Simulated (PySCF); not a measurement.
# HF/STO-3G run of CH4ClFOSi2 (SMILES F[Si]1(Cl)CO[SiH2]1)

What is the energy change on altering one bond length of CH4ClFOSi2 at HF/STO-3G? 

Program for the calculation: PySCF 2.14.0.

9 further runs of the same task are left out: 4 that didn't finish, 5 set aside as unsound or not needed.

## 1. The molecule

The species is CH4ClFOSi2 (10 atoms), meant as a singlet with charge 0. As SMILES, `F[Si]1(Cl)CO[SiH2]1`. The shape is that of a PBE0-D4/def2-TZVP optimisation.

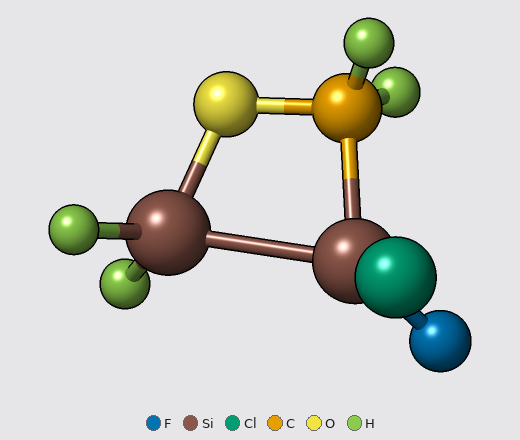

Viewed from a chosen angle; fluorine blue, silicon brown, chlorine teal, carbon amber, oxygen yellow, hydrogen green.

## 2. A single-point energy at HF/STO-3G

Input file input.py:

```python
# F[Si]1(Cl)CO[SiH2]1
from pyscf import gto

molecule = gto.Mole()
molecule.atom = '''
F     -0.483000    -1.805300     1.639300
Si     0.350000    -0.911700     0.616200
Cl     2.171000    -1.815200     0.402300
C     -0.537900    -0.516200    -1.021200
O     -0.487400     0.925300    -0.939200
Si     0.156800     1.400700     0.532300
H     -1.578100    -0.854400    -1.061300
H     -0.026400    -0.852000    -1.926700
H     -0.831200     2.105800     1.391800
H      1.349300     2.271700     0.369100
'''
molecule.spin = 0
molecule.verbose = 3
molecule.basis = 'sto-3g'
molecule.max_memory = 1860
molecule.build()

mf = molecule.RHF()
mf.conv_tol = 1e-10
mf.kernel()
if not mf.converged:
    mf = mf.newton().run(mf.mo_coeff, mf.mo_occ)

etot = mf.e_tot
print('E(%s) = %.9f' % ('HF', etot))
```

On the command line:

```console
OMP_NUM_THREADS=1 python input.py
```

The log of the run:

```text
converged SCF energy = -1237.4882508934
E(HF) = -1237.488250893
```

Wall time 0.9 s (1 thread of Arm Neoverse V2, shared host); peak memory 0.12 GiB.

## 3. The distorted shape

Input file run.py:

```python
from pyscf import gto, scf

system = gto.M(
    atom='''
F     -2.801676    -5.437880     5.417845
Si     0.661404    -1.722863     1.164449
Cl     4.102595    -3.430231     0.760237
C     -1.016484    -0.975477    -1.929788
O     -0.921053     1.748564    -1.774831
Si     0.296309     2.646939     1.005901
H     -2.982177    -1.614582    -2.005566
H     -0.049889    -1.610047    -3.640935
H     -1.570740     3.979385     2.630121
H      2.549807     4.292891     0.697498
''',
    max_memory=1860,
    unit='bohr',
    basis='sto-3g',
    spin=0,
    verbose=3,
)

calc0 = scf.RHF(system)
calc0.conv_tol = 1e-10
calc0.kernel()
if not calc0.converged:
    calc0 = calc0.newton().run(calc0.mo_coeff, calc0.mo_occ)

e_final = calc0.e_tot
print(f'total energy: {e_final:.8f} hartree')
```

On the command line:

```console
OMP_NUM_THREADS=1 python run.py
```

The log of the run:

```text
converged SCF energy = -1237.13081114771
total energy: -1237.13081115 hartree
```

Run time: 0.82 s. Hardware: 1 thread of Arm Neoverse V2, shared host; peak memory 0.1 GiB.

## 4. Results

Level: HF/STO-3G.

| quantity | value |
| --- | --- |
| first shape: total energy | -1237.48825 Eh |
| first shape: dipole moment | 2.44 D |
| first shape: HOMO energy | -8.24 eV |
| first shape: LUMO energy | 7.42 eV |
| first shape: HOMO–LUMO gap | 15.66 eV |
| distorted shape: total energy | -1237.13081 Eh |
| distorted shape: dipole moment | 3.03 D |
| distorted shape: HOMO energy | -3.99 eV |
| distorted shape: LUMO energy | 0.83 eV |
| distorted shape: HOMO–LUMO gap | 4.82 eV |
| energy change with the F1–Si2 bond stretched from 1.593 to 3.506 Å | 9.726 eV |

**Reading.** One bond (distorted shape) is far stretched, which a spin-restricted single reference describes badly; a broken-symmetry solution may lie lower. With the F1–Si2 bond stretched from 1.593 to 3.506 Å the energy rises by 9.73 eV (224 kcal/mol). The first shape isn't relaxed at this level, so the change isn't measured from a minimum. A restricted reference can't describe the breaking bond well at this length. The minimal basis adds a large error of its own. Mulliken charges (first shape) run from -0.43 on O5 to +0.83 on Si2. Mulliken charges (distorted shape) run from -0.41 on O5 to +0.69 on Si6.
